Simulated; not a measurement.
# Zr2AlN3: from a guess to a relaxed structure, part 3 of 3

The task: take a trial cell of Zr2AlN3 to zero force and stress.

DFT PBE, scalar-relativistic, plane waves, PAW. Earlier steps stand in the parts before.

### 4 Spin check on a coarse mesh

The input, input.yaml:

```yaml
crystal:
  lattice:
    - [5.7322195673, 0.0, 0.0]
    - [-2.8661097837, 4.9642477654, 0.0]
    - [0.0, 0.0, 2.9505224586]
  atoms:
    - { symbol: Zr, position: [0.3333333333, 0.6666666667, 0.0], spin: 1.0 }
    - { symbol: Zr, position: [0.6666666667, 0.3333333333, 0.0], spin: 1.0 }
    - { symbol: Al, position: [0.0, 0.0, 0.0] }
    - { symbol: "N", position: [0.5, 0.0, 0.5] }
    - { symbol: "N", position: [0.5, 0.5, 0.5] }
    - { symbol: "N", position: [0.0, 0.5, 0.5] }
basis:
  ecutwfc: 420
kpoints:
  mp_grid: { grid: [6, 6, 6] }
hamiltonian:
  xc: pbe
scf:
  occupations: { method: gaussian, width: 0.1 }
  lower_state_search: "off"
output:
  forces: true
  stress: true
  eigenvalues: true
  populations: true
magnetization:
  spin_polarized: true
```

Command:

```sh
dft run input.yaml --threads 1 --pin off --max-ram 2560MiB --backend cpu --events-out ev --progress --plain --runs-dir out
```

What it wrote (excerpt; [...] marks lines left out):

```text
[...]
SCF converged after 15 iterations
Magnetization: -0.0000 μB (21.0000 up, 21.0000 down)
Absolute magnetization: 0.0000 μB (∫|ρ↑−ρ↓|, with the PAW one-centre terms)
Spin contamination: 0.0000 ħ² per cell (⟨S²⟩ above its minimum at these occupations)
[...]
       -0.000000       0.121913       0.000000
        0.000000       0.000000       0.099807
  P = ⅓ Tr σ = 0.1145 GPa (1.145 kbar)
--- Band table (eV; the first three rows and the last of 56) ---
[...]
--- Löwdin populations: 6 sites ---
  site symbol       q [e]    m [muB]
     0     Zr     11.0225     0.0000
     1     Zr     11.0225     0.0000
     2     Al      2.7361    -0.0000
     3      N      5.6772    -0.0000
     4      N      5.6772    -0.0000
     5      N      5.6772    -0.0000
  spilling = 0.004460 (of n_electrons = 42.000000)
```

Run time: 35 s. Hardware: 1 thread of Intel Xeon at 2.50GHz (Skylake/Cascade Lake), shared host; peak memory 0.44 GiB.

Per atom:

```csv
atom,Löwdin electrons
Zr1,11.02
Zr2,11.02
Al3,2.74
N4,5.68
N5,5.68
N6,5.68
```

The Löwdin counts miss 0.19 of the 42 electrons, which the atomic orbitals do not span, so they are no charges.

The same cell is solved with trial moments on Zr. The largest site moment that stays is 0.00 μB and the cell's total 0.00 μB. The workflow keeps spin only above 0.25 μB on a site, so the next run goes without spin.

### 5 Full relaxation

The end of the coarse run is made exact in the group found at a tolerance of 0.06 Å and reduced to its primitive cell.

The input, input.yaml:

```yaml
crystal:
  lattice:
    - [5.7322195673, 0.0, 0.0]
    - [-2.8661097837, 4.9642477654, 0.0]
    - [0.0, 0.0, 2.9505224586]
  atoms:
    - { symbol: Zr, position: [0.3333333333, 0.6666666667, 0.0] }
    - { symbol: Zr, position: [0.6666666667, 0.3333333333, 0.0] }
    - { symbol: Al, position: [0.0, 0.0, 0.0] }
    - { symbol: "N", position: [0.5, 0.0, 0.5] }
    - { symbol: "N", position: [0.5, 0.5, 0.5] }
    - { symbol: "N", position: [0.0, 0.5, 0.5] }
basis:
  ecutwfc: 420
kpoints:
  mp_grid: { grid: [12, 12, 12] }
hamiltonian:
  xc: pbe
scf:
  occupations: { method: gaussian, width: 0.1 }
output:
  forces: true
  stress: true
  eigenvalues: true
  write_density: true
  write_potential: true
  elf: true
  volumetric_format: npy
relax:
  adjacent_minimum: "off"
  f_tol: 0.01
  max_steps: 80
  cell: { stress_tol: 0.05 }
```

Command:

```sh
dft run input.yaml --threads 1 --pin off --max-ram 2560MiB --backend cpu --events-out ev --progress --plain --runs-dir out
```

What it wrote:

```text
Warning: RAYON_NUM_THREADS=1 ignored (pool sized by the plan → 1); use --threads N
Engine: dft, x86_64-unknown-linux-gnu
Pseudopotentials: kind: paw
Pseudopotential: Zr, paw, valence charge 12, recommended cutoff 420 eV (normal), Zr.paw
Pseudopotential: Al, paw, valence charge 3, recommended cutoff 420 eV (normal), Al.paw
Pseudopotential: N, paw, valence charge 5, recommended cutoff 420 eV (normal), N.paw
Functional definition: PBE
  parameter kappa = 0.804
  parameter beta = 0.06672455060314922
  exchange = pbe_x(kappa = kappa, mu = beta*pi^2/3)
  correlation = pbe_c(beta = beta)
Crystal: 6 atoms, lattice volume = 83.961 Å³
Basis set: ecut = 420 eV, 1653 PW (Γ), exchange–correlation on 80×80×40 points (8 copies of the dense FFT grid, shifted against one another)
Bands: 27, of which v1, the nominal top of the filled ones, is band 21 counted from 1 (20 counted from 0)
Symmetry: 24 space group operations
Space group: P6/mmm (ITA 191), of the structure as read, at distance tolerance 4.4e-5 Å
k-points: 133 of 1728
Non-local potential: Zr, projectors of the file, l = 0: 3, l = 1: 2, l = 2: 2, l = 3: 2
Non-local potential: Al, projectors of the file, l = 0: 2, l = 1: 2, l = 2: 1
Non-local potential: N, projectors of the file, l = 0: 2, l = 1: 2, l = 2: 1
PAW form: soft (Blöchl's): semilocal exchange-correlation on the pseudo side does not see the compensation charge
PAW one-centre angular grid: Zr, 590 points (default); XC on 64 Gauss nodes
PAW one-centre angular grid: Al, 110 points (default); XC on 64 Gauss nodes
PAW one-centre angular grid: N, 110 points (default); XC on 64 Gauss nodes
Initial density: superposition of atomic densities (neutral atoms: chi_scale 0, normalization atom), corrected by the library's trained network
Initial wavefunctions: pseudopotential atomic-orbital guess
Functional: x = pbe(κ = 0.804, μ = 0.2195149727645171), c = pbe(β = 0.06672455060314922)
SCF iter   1: F=—  HF=-10062.246508 eV  |F-HF|=—  |Δ(HF+E_count)|=         —  Δρ=6.94e-3  dr2=4.14e-2  ethr=1.77e-3  ⟨swp⟩=5.8  Hψ=16145  notcnv=0
preconditioner: auto → Kerker (q_TF=auto, 2.431 Å⁻¹)  [metal: Δε(μ)=0.085 eV  Ē_g=8.232 eV  σ=0.100 eV  W_gap=0.44  n_scr=14 (ndim 8)  ℏωp=20.7 eV  f_vac=0.000  D(μ)=0.88/eV (n_scr^D=6)]
SCF iter   2: F=—  HF=-10062.242710 eV  |F-HF|=—  |Δ(HF+E_count)|=   3.80e-3  Δρ=3.42e-3  dr2=9.74e-3  ethr=9.85e-5  ⟨swp⟩=1.0  Hψ=4659  notcnv=0
SCF iter   3: F=—  HF=-10062.242038 eV  |F-HF|=—  |Δ(HF+E_count)|=   6.72e-4  Δρ=1.32e-3  dr2=2.22e-3  ethr=2.32e-5  ⟨swp⟩=1.1  Hψ=3424  notcnv=0
SCF iter   4: F=—  HF=-10062.241770 eV  |F-HF|=—  |Δ(HF+E_count)|=   2.68e-4  Δρ=2.72e-4  dr2=7.53e-5  ethr=5.29e-6  ⟨swp⟩=2.0  Hψ=4612  notcnv=0
SCF iter   5: F=—  HF=-10062.241751 eV  |F-HF|=—  |Δ(HF+E_count)|=   1.86e-5  Δρ=5.99e-5  dr2=4.18e-6  ethr=1.79e-7  ⟨swp⟩=2.0  Hψ=4692  notcnv=0
SCF iter   6: F=—  HF=-10062.241751 eV  |F-HF|=—  |Δ(HF+E_count)|=   3.51e-7  Δρ=1.47e-5  dr2=2.18e-7  ethr=9.94e-9  ⟨swp⟩=2.0  Hψ=4943  notcnv=0
SCF iter   7: F=-10062.241751 eV  HF=-10062.241751 eV  |F-HF|=5.71e-9  |Δ(HF+E_count)|=   4.21e-8  Δρ=2.53e-6  dr2=1.05e-8  ethr=2.38e-10  ⟨swp⟩=11.8  Hψ=23128  notcnv=0
SCF 1 converged in 7 iterations: F = -10062.241751 eV  dr2 = 1.05e-8
relax step   1: F+E_penalty+E_count = -10062.24175110 eV  Δ(F+E_penalty+E_count) = +0.000e0 eV  max|allowed force component| = 5.011e-18 eV/Å  Δτ_max = 0.0000 Å  P = +0.042 GPa  Ω = 83.961 Å³  (7 SCF iters, dr2 threshold 1.00e-7 eV, accepted)
Crystal: 6 atoms, lattice volume = 83.964 Å³
Initial density: handed on by an earlier stage of this run
Initial wavefunctions: those handed on with the density
iter 1 solved again at ethr=4.81e-8 eV; its pass at ethr=3.10e-3 eV (dr2=2.02e-5 eV) is discarded
SCF iter   1: F=—  HF=-10062.241736 eV  |F-HF|=—  |Δ(HF+E_count)|=         —  Δρ=1.38e-4  dr2=1.98e-5  ethr=4.81e-8  ⟨swp⟩=2.0  Hψ=18735  notcnv=0
preconditioner: auto → Kerker (q_TF=auto, 2.431 Å⁻¹)  [metal: Δε(μ)=0.021 eV  Ē_g=8.203 eV  σ=0.100 eV  W_gap=0.12  n_scr=14 (ndim 8)  ℏωp=20.7 eV  f_vac=0.000  D(μ)=1.15/eV (n_scr^D=6)]
SCF iter   2: F=—  HF=-10062.241724 eV  |F-HF|=—  |Δ(HF+E_count)|=   1.21e-5  Δρ=6.26e-5  dr2=4.52e-6  ethr=4.72e-8  ⟨swp⟩=1.1  Hψ=3659  notcnv=0
SCF iter   3: F=—  HF=-10062.241723 eV  |F-HF|=—  |Δ(HF+E_count)|=   1.21e-6  Δρ=2.12e-5  dr2=6.05e-7  ethr=1.08e-8  ⟨swp⟩=1.1  Hψ=3652  notcnv=0
iter 4 did not close the SCF: its close was put off for the readings that it lacked (scf_convergence_deferred on its scf_iter line)
SCF iter   4: F=-10062.241723 eV  HF=-10062.241723 eV  |F-HF|=6.09e-9  |Δ(HF+E_count)|=   1.65e-7  Δρ=4.52e-6  dr2=1.64e-8  ethr=1.44e-9  ⟨swp⟩=2.1  Hψ=4705  notcnv=0
iter 5 did not close the SCF: its close was put off for the readings that it lacked (scf_convergence_deferred on its scf_iter line)
SCF iter   5: F=-10062.241723 eV  HF=-10062.241723 eV  |F-HF|=1.46e-11  |Δ(HF+E_count)|=  5.60e-10  Δρ=9.64e-7  dr2=8.09e-10  ethr=3.91e-11  ⟨swp⟩=2.0  Hψ=5251  notcnv=0
SCF iter   6: F=-10062.241723 eV  HF=-10062.241723 eV  |F-HF|=1.64e-11  |Δ(HF+E_count)|=  2.38e-10  Δρ=1.63e-7  dr2=2.88e-11  ethr=1.93e-12  ⟨swp⟩=4.1  Hψ=17693  notcnv=0
SCF 2 converged in 6 iterations: F = -10062.241723 eV  dr2 = 2.88e-11
relax step   2: F+E_penalty+E_count = -10062.24172269 eV  Δ(F+E_penalty+E_count) = +2.841e-5 eV  max|allowed force component| = 4.433e-18 eV/Å  Δτ_max = 0.0000 Å  P = -0.022 GPa  Ω = 83.964 Å³  energy of the carried Pulay correction = -3.235e-6 eV  (6 SCF iters, rejected (line search))
Crystal: 6 atoms, lattice volume = 83.970 Å³
iter 1 solved again at ethr=1.62e-8 eV; its pass at ethr=3.10e-3 eV (dr2=6.79e-6 eV) is discarded
SCF iter   1: F=—  HF=-10062.241752 eV  |F-HF|=—  |Δ(HF+E_count)|=         —  Δρ=8.21e-5  dr2=6.81e-6  ethr=1.62e-8  ⟨swp⟩=2.1  Hψ=18745  notcnv=0
preconditioner: auto → Kerker (q_TF=auto, 2.431 Å⁻¹)  [metal: Δε(μ)=0.024 eV  Ē_g=8.205 eV  σ=0.100 eV  W_gap=0.13  n_scr=14 (ndim 8)  ℏωp=20.7 eV  f_vac=0.000  D(μ)=1.14/eV (n_scr^D=6)]
SCF iter   2: F=—  HF=-10062.241743 eV  |F-HF|=—  |Δ(HF+E_count)|=   9.04e-6  Δρ=4.05e-5  dr2=1.83e-6  ethr=1.62e-8  ⟨swp⟩=1.1  Hψ=3710  notcnv=0
SCF iter   3: F=—  HF=-10062.241742 eV  |F-HF|=—  |Δ(HF+E_count)|=   5.47e-7  Δρ=1.20e-5  dr2=1.94e-7  ethr=4.37e-9  ⟨swp⟩=1.3  Hψ=3749  notcnv=0
SCF iter   4: F=—  HF=-10062.241742 eV  |F-HF|=—  |Δ(HF+E_count)|=   5.55e-8  Δρ=2.34e-6  dr2=4.56e-9  ethr=4.62e-10  ⟨swp⟩=2.0  Hψ=4673  notcnv=0
SCF iter   5: F=—  HF=-10062.241742 eV  |F-HF|=—  |Δ(HF+E_count)|=  5.09e-10  Δρ=5.77e-7  dr2=1.88e-10  ethr=1.09e-11  ⟨swp⟩=2.0  Hψ=5084  notcnv=0
SCF iter   6: F=-10062.241742 eV  HF=-10062.241742 eV  |F-HF|=1.82e-12  |Δ(HF+E_count)|=  1.27e-10  Δρ=1.07e-7  dr2=1.04e-11  ethr=1.00e-12  ⟨swp⟩=5.7  Hψ=14769  notcnv=0
SCF 3 converged in 6 iterations: F = -10062.241742 eV  dr2 = 1.04e-11
relax step   3: F+E_penalty+E_count = -10062.24174230 eV  Δ(F+E_penalty+E_count) = +8.803e-6 eV  max|allowed force component| = 9.252e-18 eV/Å  Δτ_max = 0.0000 Å  P = +0.005 GPa  Ω = 83.970 Å³  energy of the carried Pulay correction = -1.760e-5 eV  (6 SCF iters, accepted)
Initial wavefunctions: pseudopotential atomic-orbital guess (no wavefunctions were taken with the density)
iter 1 solved again at ethr=2.57e-8 eV; its pass at ethr=3.10e-3 eV (dr2=1.08e-5 eV) is discarded
SCF iter   1: F=—  HF=-10062.241779 eV  |F-HF|=—  |Δ(HF+E_count)|=         —  Δρ=2.09e-6  dr2=3.42e-9  ethr=2.57e-8  ⟨swp⟩=3.0  Hψ=26598  notcnv=0
preconditioner: auto → Kerker (q_TF=auto, 2.431 Å⁻¹)  [metal: Δε(μ)=0.023 eV  Ē_g=8.204 eV  σ=0.100 eV  W_gap=0.13  n_scr=14 (ndim 8)  ℏωp=20.7 eV  f_vac=0.000  D(μ)=1.14/eV (n_scr^D=6)]
SCF iter   2: F=—  HF=-10062.241771 eV  |F-HF|=—  |Δ(HF+E_count)|=   8.21e-6  Δρ=1.02e-6  dr2=5.16e-10  ethr=8.15e-12  ⟨swp⟩=2.4  Hψ=6529  notcnv=0
SCF iter   3: F=—  HF=-10062.241771 eV  |F-HF|=—  |Δ(HF+E_count)|=  1.86e-10  Δρ=6.64e-7  dr2=2.19e-10  ethr=1.23e-12  ⟨swp⟩=1.0  Hψ=3591  notcnv=0
iter 4 did not close the SCF: its close was put off for the readings that it lacked (scf_convergence_deferred on its scf_iter line)
SCF iter   4: F=-10062.241771 eV  HF=-10062.241771 eV  |F-HF|=9.09e-12  |Δ(HF+E_count)|=  1.64e-10  Δρ=1.23e-7  dr2=1.71e-11  ethr=1.00e-12  ⟨swp⟩=1.0  Hψ=3592  notcnv=0
iter 5 did not close the SCF: its close was put off for the readings that it lacked (scf_convergence_deferred on its scf_iter line)
SCF iter   5: F=-10062.241771 eV  HF=-10062.241771 eV  |F-HF|=1.82e-12  |Δ(HF+E_count)|=  1.82e-12  Δρ=5.16e-8  dr2=4.92e-12  ethr=1.00e-12  ⟨swp⟩=1.0  Hψ=3591  notcnv=0
iter 6 did not close the SCF: its close was put off for the readings that it lacked (scf_convergence_deferred on its scf_iter line)
SCF iter   6: F=-10062.241771 eV  HF=-10062.241771 eV  |F-HF|=0.00e0  |Δ(HF+E_count)|=  1.82e-12  Δρ=2.41e-8  dr2=8.93e-13  ethr=1.00e-12  ⟨swp⟩=1.0  Hψ=3591  notcnv=0
iter 7 did not close the SCF: its close was put off for the readings that it lacked (scf_convergence_deferred on its scf_iter line)
SCF iter   7: F=-10062.241771 eV  HF=-10062.241771 eV  |F-HF|=3.64e-12  |Δ(HF+E_count)|=  1.82e-12  Δρ=1.68e-8  dr2=4.53e-13  ethr=1.00e-12  ⟨swp⟩=1.0  Hψ=3591  notcnv=0
SCF iter   8: F=-10062.241771 eV  HF=-10062.241771 eV  |F-HF|=3.64e-12  |Δ(HF+E_count)|=  1.82e-12  Δρ=5.71e-9  dr2=5.43e-14  ethr=1.00e-12  ⟨swp⟩=3.1  Hψ=11427  notcnv=0
SCF 4 converged in 8 iterations: F = -10062.241771 eV  dr2 = 5.43e-14
relax step   4: F+E_penalty+E_count = -10062.24177078 eV  Δ(F+E_penalty+E_count) = -2.848e-5 eV  max|allowed force component| = 8.915e-18 eV/Å  Δτ_max = 0.0000 Å  P = +0.005 GPa  Ω = 83.970 Å³  stress off target by 5.98e-3 GPa  SCF on the basis re-selected at this cell (its energy is not comparable with the rows above)  (8 SCF iters)
basis re-selected at this cell: Δ(F+E_penalty+E_count) = -2.848e-5 eV, ΔP = +0.000 GPa vs the last step (what re-selecting the basis moved, of the pressure what is left beyond the Pulay correction that the steps carried, after the strain that the cell walked since its last selection, with what the two solves' SCF thresholds leave and, on support functions, any second-order correction that the steps lacked; it is no measure of the basis error at this ecutwfc). This SCF's stress stands 5.98e-3 GPa from its target on what of the cell is left free (relax.cell.stress_tol is 5.00e-2 GPa) and its largest allowed force component is 8.91e-18 eV/Å (relax.f_tol is 1.00e-2 eV/Å): within both
SCF converged after 8 iterations
Free energy (F): -10062.241771 eV
Harris-Foulkes:  -10062.241771 eV  (|F-HF|=3.64e-12)
Internal energy: -10062.236074 eV  (E = F + TS)
E sigma→0 (E₀):  -10062.238923 eV
Entropy (-TS):   -0.005696 eV (-0.949 meV/atom)
Fermi energy:    11.012540 eV
--- Per-component energies (eV) ---
  E_band       = -185.542380
  E_kinetic    = 1078.115281
  E_local      = -2563.810843  (includes V_loc(G=0)·N_el)
  E_nonlocal   = 302.369417
  E_hartree    = 928.415098
  E_xc         = -544.641641
  E_vxc        = -641.583167  (∫ρ·V_xc dr)
  E_paw        = -6753.727584  (= ΣΔE_a)
  E_vpaw       = -217.463582  (= ΣTr[D̂ρ^β])
  E_aug_tail   = 0.000327  (compensation charges beyond the density's cutoff)
  E_ewald      = -2508.956129
  E_smearing   = -0.005696  (= −TS)
  E_closure    = 0.000000  (closes the sum)
  Σ components = -10062.241771   (vs F -10062.241771, Δ=0.00e0)
--- Forces (eV/Å), atoms counted from 1 ---
  atom   1  Zr    -0.00000000    -0.00000000     0.00000000
  atom   2  Zr     0.00000000     0.00000000     0.00000000
  atom   3  Al     0.00000000     0.00000000     0.00000000
  atom   4  N      0.00000000     0.00000000     0.00000000
  atom   5  N      0.00000000     0.00000000     0.00000000
  atom   6  N     -0.00000000     0.00000000     0.00000000
  max |Σ_I F_I| component: 5.78e-19 eV/Å
--- Stress (GPa, compression-positive) ---
        0.004922      -0.000000       0.000000
       -0.000000       0.004922       0.000000
        0.000000       0.000000       0.005982
  P = ⅓ Tr σ = 0.0053 GPa (0.053 kbar)
--- Band table (eV; the first three rows and the last of 133) ---
  k-point 0: bands = ["-37.3421", "-37.2820", "-15.7646", "-15.7646", "-15.3391", "-15.3391", "-14.8570", "-14.7533", "-3.3327", "-1.3802", "-1.3802", "5.2631", "5.6577", "6.4457", "6.4457", "8.4545", "8.4545", "9.9977", "9.9977", "10.6079", "10.6482", "10.6767", "13.6116", "13.6116", "14.7519", "14.7519", "15.0595"]
  k-point 1: bands = ["-37.3332", "-37.2734", "-15.7470", "-15.7470", "-15.3274", "-15.3274", "-14.9564", "-14.8393", "-3.1991", "-1.4300", "-1.4300", "5.4956", "5.7469", "6.5066", "6.5066", "8.3296", "8.3296", "9.7151", "9.7151", "9.9835", "10.7184", "11.2685", "13.8232", "13.8232", "14.5810", "14.5810", "15.1550"]
  k-point 2: bands = ["-37.3089", "-37.2500", "-15.6983", "-15.6983", "-15.2953", "-15.2953", "-15.2186", "-15.0684", "-2.8331", "-1.5687", "-1.5687", "5.9751", "6.1393", "6.6514", "6.6514", "8.0507", "8.0507", "9.1379", "9.1379", "9.2306", "10.8339", "12.1464", "14.3118", "14.3118", "14.3444", "14.3444", "15.4353"]
  k-point 132: bands = ["-37.1801", "-37.1801", "-16.0592", "-16.0592", "-15.5209", "-15.3276", "-15.3276", "-15.1292", "-2.2169", "-1.6976", "-1.6976", "6.6448", "6.6448", "7.1622", "7.3551", "7.6750", "7.6750", "7.6753", "8.3919", "10.2591", "10.2591", "11.9992", "12.3462", "12.3462", "15.2374", "16.2817", "16.2817"]
--- Relaxed structure (3 steps of the walk, 2 accepted, 1 SCFs on fresh bases) ---
  F+E_penalty+E_count = -10062.24177078 eV   max|allowed force component| = 8.915e-18 eV/Å   (the final SCF, on the basis selected at the relaxed cell)
  cell:  # Å, volume = 83.9697 Å³
    - [5.731809171656951, 2.8865511640852935e-11, 0.0]
    - [-2.8659045858534737, 4.963892352285128, 0.0]
    - [0.0, 0.0, 2.9512667297668127]
  atoms:
    - { symbol: Zr, position: [0.3333333333333333, 0.6666666666666667, 0.0] }
    - { symbol: Zr, position: [0.6666666666666667, 0.3333333333333333, 0.0] }
    - { symbol: Al, position: [2.349731844308917e-37, -8.419272500500903e-38, 0.0] }
    - { symbol: N, position: [0.5, 0.0, 0.5] }
    - { symbol: N, position: [0.5, 0.5000000000000001, 0.5] }
    - { symbol: N, position: [0.0, 0.5000000000000001, 0.5] }
```

It took 2.9 min on 1 thread of Intel Xeon at 2.50GHz (Skylake/Cascade Lake), shared host; peak memory 0.56 GiB.

Step by step:

| step | energy from step 1 (eV/cell) | largest force component (eV/Å) | pressure (GPa) | volume (Å³) |
| --- | --- | --- | --- | --- |
| 1 | 0.0000 | 0.0000 | 0.04 | 83.96 |
| 2 | 0.0000 | 0.0000 | -0.02 | 83.96 |
| 3 | 0.0000 | 0.0000 | 0.00 | 83.97 |
| 4 | 0.0000 | 0.0000 | 0.01 | 83.97 |

Step 1 is the start. Step 4 repeats the geometry before it on a plane-wave basis chosen anew for that cell, so its energy need not be comparable with the rows above. Step 2 was tried and not accepted.

|  | before | after | change |
| --- | --- | --- | --- |
| a (Å) | 5.732 | 5.732 | 0.0 % |
| b (Å) | 5.732 | 5.732 | 0.0 % |
| c (Å) | 2.951 | 2.951 | 0.0 % |
| volume (Å³/atom) | 13.99 | 13.99 | 0.0 % |
| shortest distance (Å) | 2.217 | 2.217 | 0.0 % |
| space group (0.01 Å) | P6/mmm | P6/mmm | same |

The run keeps the 24 symmetry operations of the start, so it could not have lowered the symmetry.

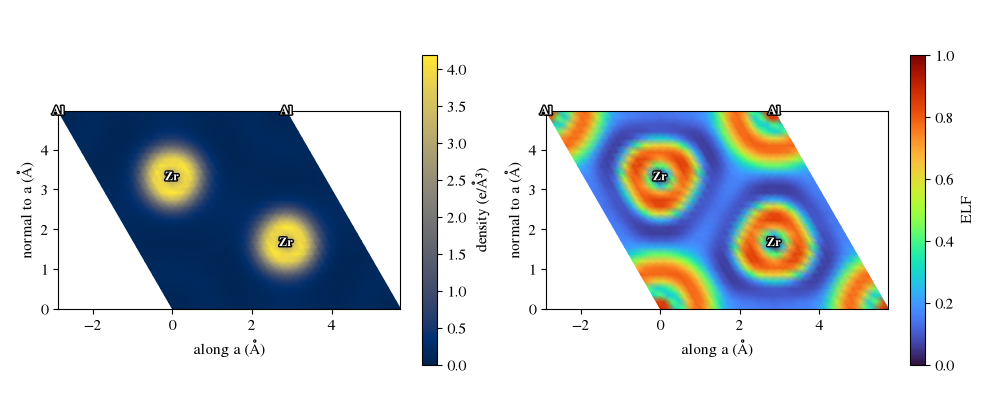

Density (left) and ELF (right) in a lattice plane of the grid's cell (edges 5.73 and 5.73 Å, at 0.000 of the third edge), which holds Zr and Al. Only atoms in the plane are labelled. Both are smooth fields of the valence electrons: close to the nuclei they are not physical.

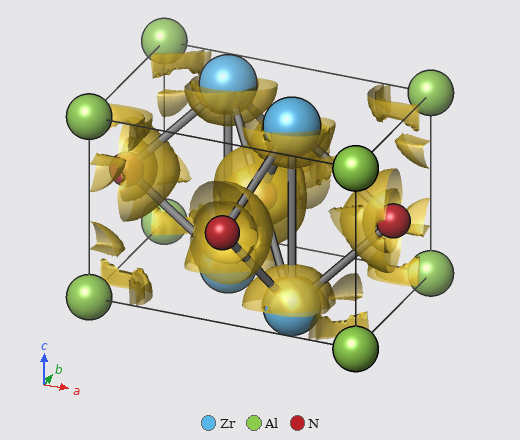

Surface of ELF = 0.78, drawn in one cell.

Maxima of ELF outside the ion cores: 0.86 on the Al–Al line, 1.0 Å from Al; 0.84 in the shell around N, 0.7 Å from N; 0.79 in the shell around Al, 0.9 Å from Al.

### 6 Outcome

This closing draws on all 3 parts. Changes of volume or cell count from the first structure of part 1.

```
                                                              quantity                                                                       value
                                symmetry at the end (tolerance 0.05 Å)                                                space group P6/mmm (No. 191)
                                                     conventional cell  a = 5.732 Å, b = 5.732 Å, c = 2.951 Å, α = 90.00°, β = 90.00°, γ = 120.00°
                                                                volume                                                               13.99 Å³/atom
energy over the elements (uncorrected; H, N, O, F and Cl as molecules)                                                               -0.84 eV/atom
                                                       gap on the mesh                                                                none (metal)
```

What this shows: The space group P6/mmm (No. 191) is kept, and the volume per atom grows by 5.3 % from the first guess. A negative formation energy is needed for stability but isn't enough; other structures and compounds were not set against it here. No finished test with a distortion of lower symmetry is shown, so the end may be a saddle point. Other magnetic orders were not searched.
